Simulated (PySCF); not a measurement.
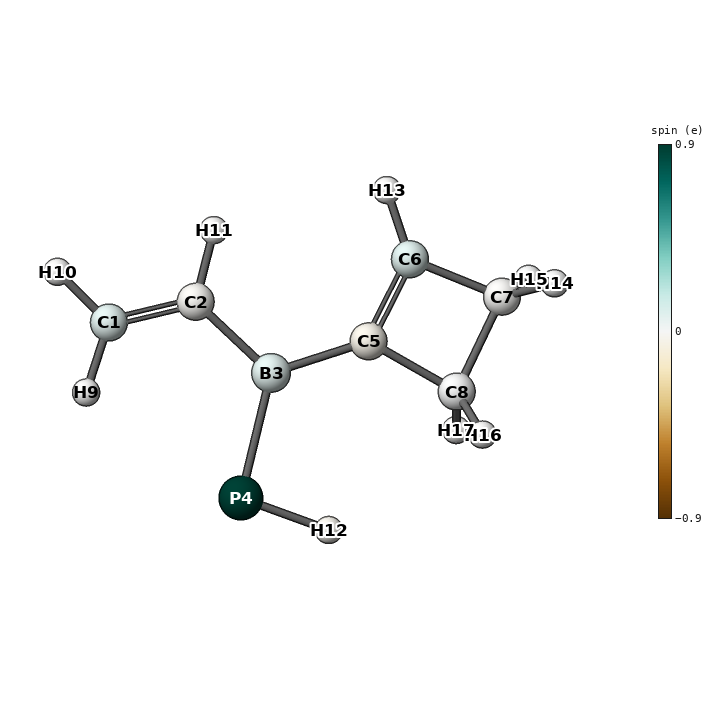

Atoms are coloured by their Mulliken spin populations. Charge 0, doublet. The computed structure is the end point of a GFN2-xTB optimisation. No frequency run is at hand to confirm it as a minimum. Level of theory: UKS B3LYP, pcH-1 on B C H P, non-relativistic (PySCF 2.14.0).

Question: Which atom carries the largest spin population?

Answer: P4 (0.87 e).

Question: Which atom has the lowest spin population?

Answer: C5 (−0.04 e); a negative value comes from spin polarisation.

Give the Mulliken spin populations atom by atom.

```
atom  value (e)
  C1       0.07
  C2      −0.02
  B3       0.07
  P4       0.87
  C5      −0.04
  C6       0.08
  C7      −0.01
  C8       0.00
  H9      −0.01
 H10       0.00
 H11       0.00
 H12      −0.03
 H13       0.00
 H14       0.00
 H15       0.01
 H16       0.00
 H17       0.00
```

Mulliken values depend strongly on the basis set. The geometry is semi-empirical. Around B, P such bond lengths and angles can be off by a tenth of an ångström or more and by several degrees, and values that hang on the shape move with them.

Timing: the PySCF run behind this (17 atoms in its input) needed 1.9 min (wall time) on one thread of Arm Neoverse V1, with a peak memory of 0.97 GiB. The host was shared with other jobs.
